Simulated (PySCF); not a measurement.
**One shape, several levels: doublet SiH3I+**

We compute a comparison of 6 runs (UHF/3-21G, U-wB97M-V/def2-TZVP, UB3LYP/def2-TZVP, UBHLYP/def2-TZVP, UTPSS/def2-TZVP, USCS-MP2/def2-TZVP) of doublet SiH3I+. Input form: a Python script.

The results are computed with PySCF 2.14.0.

3 further runs of the same task are left out: 3 set aside as unsound or not needed. Runs told in other sessions of the task aren't counted.

**1. The molecule**

SiH3I+: 5 atoms, total charge +1, spin state doublet. SMILES of the parent species: `[SiH3]I`. The coordinates come from a PBE0-D4/def2-TZVP relaxation. That shape belongs to the parent species and isn't relaxed for this state.

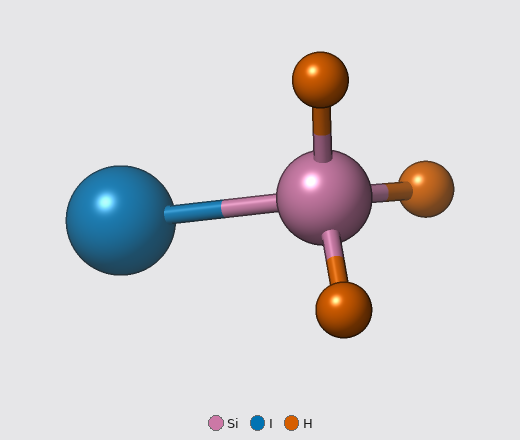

The structure, seen from a chosen angle (silicon pink, iodine blue, hydrogen orange).

**2. The energy at UHF/3-21G (run 1)**

calc.py

```python
from pyscf import gto

mol = gto.M(
    atom=[
    ('Si', (-0.165600, 0.069300, -0.077300)),
    ('I', (1.907700, -0.923300, 0.737800)),
    ('H', (-1.144400, 0.089000, 1.033900)),
    ('H', (-0.671300, -0.755700, -1.198400)),
    ('H', (0.123500, 1.447000, -0.537300)),
],
    spin=1,
    basis='3-21g',
    max_memory=1860,
    charge=1,
    verbose=3,
)

myscf = mol.UHF()
myscf.conv_tol = 1e-10
myscf.kernel()
if not myscf.converged:
    myscf = myscf.newton().run(myscf.mo_coeff, myscf.mo_occ)

e_tot = myscf.e_tot
print(f'total energy: {e_tot:.8f} hartree')
```

On the command line:

```sh
$ OMP_NUM_THREADS=1 python calc.py
```

Log:

```text
converged SCF energy = -7176.10796374191  <S^2> = 0.75317048  2S+1 = 2.003168
total energy: -7176.10796374 hartree
```

Wall time 0.89 s (1 thread of Arm Neoverse V2, shared host); peak memory 0.12 GiB.

**3. The energy at U-wB97M-V/def2-TZVP (core potential) (run 2)**

run.py

```python
from pyscf import gto, dft

mol = gto.M(
    atom='''
Si    -0.312939     0.130958    -0.146076
I      3.605031    -1.744784     1.394240
H     -2.162603     0.168186     1.953788
H     -1.268573    -1.428066    -2.264648
H      0.233381     2.734434    -1.015350
''',
    unit='bohr',
    charge=1,
    max_memory=1860,
    ecp={'I': 'def2-svp'},
    verbose=4,
    basis='def2-tzvp',
    spin=1,
)

ks = dft.UKS(mol)
ks.xc = 'wb97m-v'
ks.grids.level = 5
ks.nlcgrids.level = 1
ks.conv_tol = 1e-10
ks.kernel()
if not ks.converged:
    ks = ks.newton().run(ks.mo_coeff, ks.mo_occ)

e_tot = ks.e_tot
print('E = %.10f Eh' % e_tot)
```

On the command line:

```sh
$ OMP_NUM_THREADS=1 python run.py
```

Log:

```text
PySCF version 2.14.0

[... 63 lines left out ...]
WARN: beta  nocc = 20  HOMO -0.660944638002027 >= LUMO -0.660942601715906
[... 1 line left out ...]
WARN: HOMO -0.660942601715902 >= LUMO -0.660942601715906
[... 78 lines left out ...]
converged SCF energy = -588.623815641766  <S^2> = 0.75333174  2S+1 = 2.003329
E = -588.6238156418 Eh
```

Wall time 2.3 min (1 thread of Arm Neoverse V2, shared host); peak memory 0.61 GiB.

Runs 3 to 4 aren't shown in full; the table further down has their settings and results.

**4. The energy at UTPSS/def2-TZVP (core potential) (run 5)**

geometry.xyz

```xyz
5

Si    -0.165600     0.069300    -0.077300
I      1.907700    -0.923300     0.737800
H     -1.144400     0.089000     1.033900
H     -0.671300    -0.755700    -1.198400
H      0.123500     1.447000    -0.537300
```

job.py

```python
from pyscf import gto, dft

mol = gto.M(
    atom='geometry.xyz',
    ecp={'I': 'def2-svp'},
    charge=1,
    max_memory=1860,
    verbose=3,
    basis='def2-tzvp',
    spin=1,
)

calc0 = dft.UKS(mol)
calc0.xc = 'tpss'
calc0.conv_tol = 1e-10
calc0.grids.level = 5
calc0.kernel()
if not calc0.converged:
    calc0 = calc0.newton().run(calc0.mo_coeff, calc0.mo_occ)

e_tot = calc0.e_tot
print('E = %.10f Eh' % e_tot)
```

On the command line:

```sh
$ OMP_NUM_THREADS=1 python job.py
```

Log:

```text
WARN: HOMO -0.633451180622549 >= LUMO -0.633451180622545

WARN: HOMO -0.386545066021087 >= LUMO -0.386049066288575

converged SCF energy = -588.597143458273  <S^2> = 0.75329771  2S+1 = 2.003295
E = -588.5971434583 Eh
```

Wall time 2 min (1 thread of Arm Neoverse V2, shared host); peak memory 0.61 GiB.

**5. The energy at USCS-MP2/def2-TZVP (core potential) (run 6)**

job.py

```python
from pyscf import gto, scf, mp

mol = gto.Mole()
mol.atom = [
    ('Si', (-0.165600, 0.069300, -0.077300)),
    ('I', (1.907700, -0.923300, 0.737800)),
    ('H', (-1.144400, 0.089000, 1.033900)),
    ('H', (-0.671300, -0.755700, -1.198400)),
    ('H', (0.123500, 1.447000, -0.537300)),
]
mol.charge = 1
mol.ecp = {'I': 'def2-svp'}
mol.max_memory = 1860
mol.spin = 1
mol.basis = 'def2-tzvp'
mol.verbose = 3
mol.build()

hf = scf.UHF(mol)
hf.conv_tol = 1e-10
hf.kernel()
if not hf.converged:
    hf = hf.newton().run(hf.mo_coeff, hf.mo_occ)

pt = mp.MP2(hf, frozen=9).run()
etot = hf.e_tot + 1.2 * pt.e_corr_os + pt.e_corr_ss / 3
print('E(%s) = %.9f' % ('SCS-MP2', etot))
```

On the command line:

```sh
$ OMP_NUM_THREADS=1 python job.py
```

Log:

```text
WARN: HOMO -0.277551850121476 >= LUMO -0.277324616193556

converged SCF energy = -587.0500197668  <S^2> = 0.76092393  2S+1 = 2.0108943
E(UMP2) = -587.631036813405  E_corr = -0.581017046605097
E(SCS-UMP2) = -587.583903417006  E_corr = -0.533883650205925
E(SCS-MP2) = -587.583903417
```

Run time: 5.7 s. Hardware: 1 thread of Arm Neoverse V2, shared host; peak memory 0.29 GiB.

**6. Overview of the runs**

| run | level | core potential | integration grid | energy (Eh) | HOMO energy (eV) | LUMO energy (eV) | ⟨S²⟩ | wall time |
| --- | --- | --- | --- | --- | --- | --- | --- | --- |
| 1 | UHF/3-21G | – | – | -7176.107964 | -16.85 | -8.42 | 0.753 | 0.89 s |
| 2 | U-wB97M-V/def2-TZVP (core potential) | def2-svp | 5 | -588.623816 | -16.50 | -10.08 | 0.753 | 2.3 min |
| 3 | UB3LYP/def2-TZVP (core potential) | def2-svp | 5 | -588.794742 | -14.05 | -12.48 | 0.753 | 32 s |
| 4 | UBHLYP/def2-TZVP (core potential) | def2-svp | 5 | -588.628028 | -15.40 | -11.23 | 0.755 | 35 s |
| 5 | UTPSS/def2-TZVP (core potential) | def2-svp | 5 | -588.597143 | -13.20 | -13.01 | 0.753 | 2 min |
| 6 | USCS-MP2/def2-TZVP (core potential) | def2-svp | – | -587.583903 | -17.06 | -8.11 | 0.761 | 5.7 s |

**7. Outcome**

| quantity | value |
| --- | --- |
| run 6: total energy | -587.58390 Eh |
| run 6: HOMO energy (Hartree–Fock orbitals) (highest over α and β) | -17.06 eV |
| run 6: LUMO energy (Hartree–Fock orbitals) (lowest over α and β) | -8.11 eV |
| run 6: correlation energy (9 core orbitals frozen) | -533.9 mEh |
| run 6: ⟨S²⟩ of the reference determinant | 0.761 |

**Reading.** Totals of different functionals can't be ranked against each other. Some runs of one species differ in core potentials or relativity; totals across that change don't compare. In run 1 relativity is left out where basis or elements ask for it. All runs together took 5.5 min, the longest 2.3 min.
